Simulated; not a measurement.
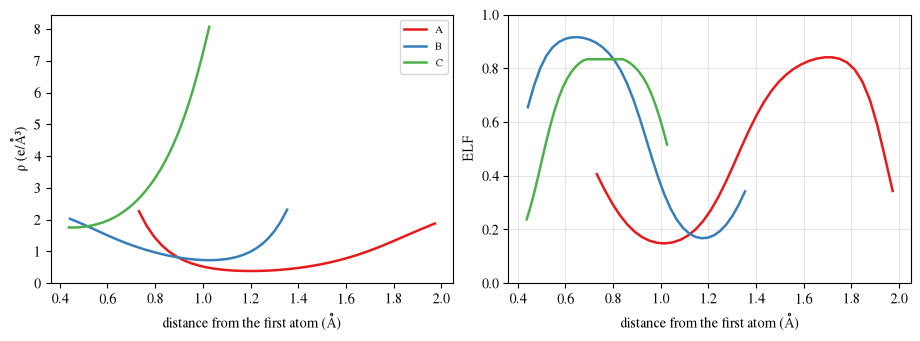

Figure. CClF2Sn (SMILES F[C](F)=[Sn-][Cl]) (charge −1). Electron density and ELF along straight lines between neighbouring atoms. The curves leave out the atomic cores.

Geometry: PBE0-D3(BJ)/def2-SVPD; core potentials replace the inner electrons of Sn.

All numbers below come from isolated molecule in a Gaussian basis; Kohn-Sham density functional theory, functional PBE0.

The calculation's input:

```
crystal:
  periodic: [false, false, false]
  atoms:
    - {symbol: C, position_ang: [0.168296, -0.130722, 0.539925]}
    - {symbol: Cl, position_ang: [-2.582008, 1.283850, -0.955747]}
    - {symbol: F, position_ang: [0.349952, -0.723442, -0.655537]}
    - {symbol: F, position_ang: [1.194454, -0.569196, 1.329604]}
    - {symbol: Sn, position_ang: [-1.285774, 1.188791, 1.233737]}
basis:
  gaussian:
    orbitals: def2-TZVPD
total_charge: -1
hamiltonian:
  xc: pbe0
output: {forces: true, orbitals: {seedname: orbitals}}
```

Run with:

```sh
dft run input.yaml --threads 2 --pin off --max-ram 4350MiB --events-out events.jsonl --progress --plain --runs-dir runs
```

Which curve belongs to which contact (C–F, C–Sn and Sn–Cl)? The first atom named is at distance zero.

Answer. Curve A: Sn–Cl (2.55 Å): ρ is about 0.39 e/Å³ halfway; the ELF peaks at about 0.85 in the valence shell of Cl, 0.8 Å from its nucleus, and drops to about 0.15 between the two atoms. Curve B: C–Sn (2.08 Å): the density is about 0.72 e/Å³ at the midpoint; the ELF peaks at about 0.90 in the valence shell of C, 0.7 Å from its nucleus, and drops to about 0.15 between the two atoms. Curve C: C–F (1.35 Å): the density is about 2.3 e/Å³ at the midpoint, with its minimum of 1.7 e/Å³ about 0.5 Å from C; the ELF peaks at about 0.85 between the atoms (a polar covalent bond).

Run time: the run behind this (5 atoms in its input) took 8.4 s (wall time) on 2 threads of Arm Neoverse V1. The host was shared, and the program was a development build.
